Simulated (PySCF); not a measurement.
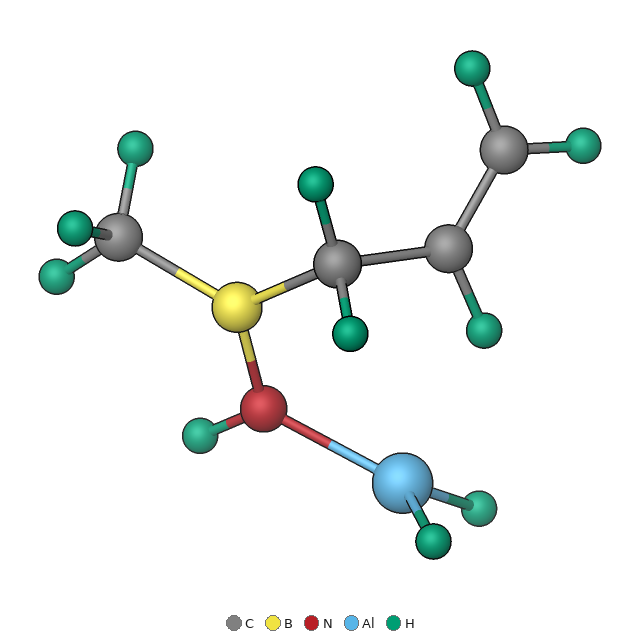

Computed geometry: GFN2-xTB optimisation. No frequency run is at hand to confirm it as a minimum. Method: CAM-B3LYP/def2-SVPD, gas phase (PySCF 2.14.0). Excitations: vertical, linear response.

Q: Estimate the dipole moment.

A: 0.77 D.

Q: Estimate the LUMO energy (Kohn–Sham orbital).

A: 0.07 eV.

Q: Estimate the lowest vertical singlet excitation.

A: 5.71 eV.

Q: What is the brightest of the 8 lowest singlets?

A: 7.01 eV.

The geometry is semi-empirical. Around Al, B such bond lengths and angles can be off by a tenth of an ångström or more and by several degrees, and values that hang on the shape move with them.

Timing: the TDDFT CAM-B3LYP/def2-SVPD run behind this (18 atoms in its input) took 1.7 min of wall time on one thread of Arm Neoverse N1, with a peak memory of 1 GiB. The host was shared with other jobs, which can slow a run.
